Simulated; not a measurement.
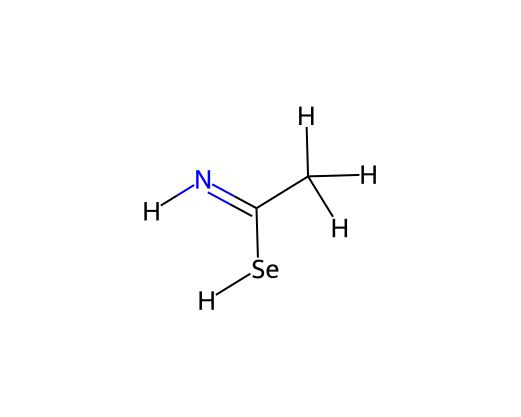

Figure made from data computed with an electronic-structure code.

A structural formula.

Give its SMILES.

Answer. [H]/N=C(/C)[SeH]

What is the molecular formula?

Answer. C2H5NSe.

An optimisation with PBE-D4/def2-SVP gave a structure of which point group?

Answer. Cs.

A run of the calculation behind this (9 atoms in its input) took 14 s on 4 threads of Arm Neoverse V2. The host was shared, so the time is rough. The program was a development build.
